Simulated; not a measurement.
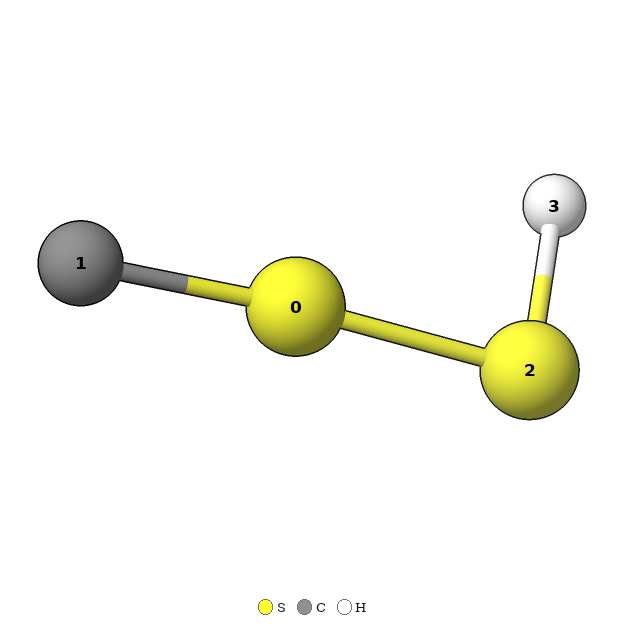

The structure as it stands in the input. Atoms are numbered from 0, in the order of the input.

Input file:

```yaml
crystal:
  periodic: [false, false, false]
  atoms:
    - {symbol: S, position_ang: [-0.523057, 0.004171, 0.193563]}
    - {symbol: C, position_ang: [-1.509588, 0.255150, 1.292408]}
    - {symbol: S, position_ang: [0.452395, -0.305476, -1.078542]}
    - {symbol: H, position_ang: [1.580240, 0.046155, -0.407429]}
basis:
  gaussian: {orbitals: def2-SVP}
total_charge: 1
hamiltonian: {xc: pbe, dispersion: d4}
relax: {f_tol: 0.03, max_steps: 250}
```

It was started with:

```sh
dft run in.yaml --threads 2 --pin off --events-out ev --progress --plain --max-ram 4352MiB
```

Output (its end):

```
mean field -22692.54206279 eV, -833.9355392501 hartree, gradient 1.3e-5 eV, S^2 0.000000; 4 other end points of the search recorded, 0 dependent functions left out
the calculation of the forces begins
reference -22692.54208338 eV, -833.9355400066 hartree; 19, 19 occupied and 36, 36 virtual orbitals, 626 factors
Total energy: -22692.62373864 eV, -833.9385407821 hartree
Atom 0 at    -0.353303     0.186474     0.685071 Å, force     0.009765    -0.000154    -0.003843 eV/Å
Atom 1 at    -1.896974     0.169053     1.166574 Å, force    -0.008071    -0.000775     0.000453 eV/Å
Atom 2 at     0.496526    -0.328340    -1.162820 Å, force    -0.000635     0.001957     0.006128 eV/Å
Atom 3 at     1.753741    -0.027187    -0.688825 Å, force    -0.001059    -0.001028    -0.002737 eV/Å
Dipole moment:     0.310536     0.012200    -0.070617 e Å
```

The calculation behind this (4 atoms in its input) took 12 s on 2 threads of Intel Xeon Platinum 8259CL. The host was shared, and the program was a development build.
